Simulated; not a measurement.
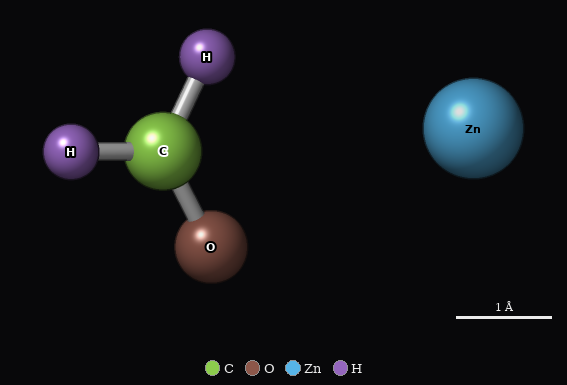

*The structure as given in the input (ball-and-stick view, seen at a tilt). Sticks mark near contacts.*

Bond lengths as drawn: C–H 1.11 Å and C–O 1.20 Å.

**Single-point calculation, with input and output: CH$_{2}$OZn (charge +1)**

CH$_{2}$OZn, charge +1, multiplicity 2, set up with UKS PBE1PBE/pcseg-2.

The geometry comes from this level: PBE0-D4/def2-TZVP.

**Input file**
```yaml
crystal:
  periodic: [false, false, false]
  atoms:
    - {symbol: C, position_ang: [-0.403264, 0.421953, -0.458864]}
    - {symbol: O, position_ang: [-0.922645, -0.515965, 0.071874]}
    - {symbol: Zn, position_ang: [1.673485, -1.741271, 1.782545]}
    - {symbol: H, position_ang: [-0.965564, 1.098369, -1.132181]}
    - {symbol: H, position_ang: [0.667888, 0.663416, -0.304773]}
basis:
  gaussian: {orbitals: pcseg-2, nuclear_model: gaussian}
total_charge: 1
magnetization: {spin_polarized: true, initial_magnetization: 1}
hamiltonian: {xc: {name: PBE1PBE}, pseudopotentials: {relativity: scalar}}
```

Machine: 2 threads of Arm Neoverse V2, 23 GiB of memory available, shared host.

Launch command:
```bash
dft run in.yaml --threads 2 --pin off --events-out ev --progress --plain --max-ram 4352MiB
```

**The program's output**
```
Error: YAML parse error: error: line 13 column 19: hamiltonian.xc: no functional is named "PBE1PBE"; the names, which are not case-sensitive, are SVWN5, SPW92, PBE, PBE0, PBEsol, revPBE, revPBE0, RPBE, rPW86-PBE, HSE06, wPBEh, LC-wPBE, HISS, HF, BLYP, B3LYP, B3LYP5, BHLYP, CAM-B3LYP, r2SCAN, r2SCANh, r2SCAN0, r2SCAN50, B97, wB97, wB97X, wB97X-V, B97M-V, wB97M-V, B2PLYP, B2GP-PLYP, PBE0-DH, PBE-QIDH
  --> <input>:13:19
   |
11 | total_charge: 1
12 | magnetization: {spin_polarized: true, initial_magnetization: 1}
13 | hamiltonian: {xc: {name: PBE1PBE}, pseudopotentials: {relativity: scalar}}
   |                   ^ hamiltonian.xc: no functional is named "PBE1PBE"; the names, which are not case-sensitive, are SVWN5, SPW92, PBE, PBE0, PBEsol, revPBE, revPBE0, RPBE, rPW86-PBE, HSE06, wPBEh, LC-wPBE, HISS, HF, BLYP, B3LYP, B3LYP5, BHLYP, CAM-B3LYP, r2SCAN, r2SCANh, r2SCAN0, r2SCAN50, B97, wB97, wB97X, wB97X-V, B97M-V, wB97M-V, B2PLYP, B2GP-PLYP, PBE0-DH, PBE-QIDH
```

**Outcome**

- outcome: refused by the program

The input was spoiled on purpose: method. The program refused the input: “YAML parse error: error: line 13 column 19: hamiltonian.xc: no functional is named "PBE1PBE" …”

Run time: the run behind this (5 atoms in its input) lasted 0.05 s of wall time on 2 threads of Arm Neoverse V2. The machine was shared with other jobs. The program was a development build.
